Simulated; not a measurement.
# The potential across Au(321)

A slab of Au(321) between vacuum on both sides (PBE, 12 × 10 k-points in the plane). The curve is the electrostatic potential energy of an electron, averaged over planes parallel to the surface; zero is the Fermi level.

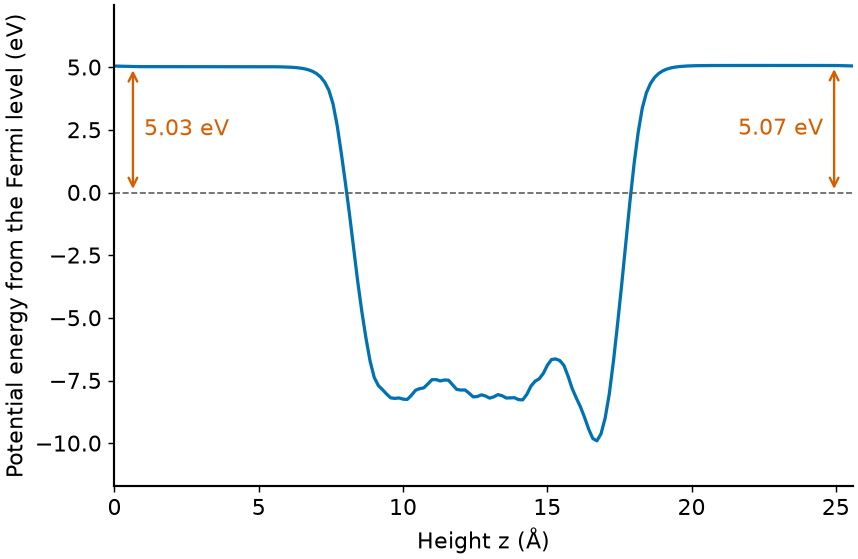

Away from the slab the potential is flat, and its height above the Fermi level is the work function: 5.07 eV on the upper face and 5.03 eV on the lower one. The difference of 0.04 eV is the step that the slab's dipole makes between its two sides. Near the atoms the curve depends on how their cores are smoothed; only its flat parts count here.

Unless a measurement is named, the values are calculated.

Measured cost: 13 min on 4 threads of Arm Neoverse V1, shared host (SCF and DOS, PBE, Au, 17 atoms, k-mesh 12×10×1, cutoff 420 eV).
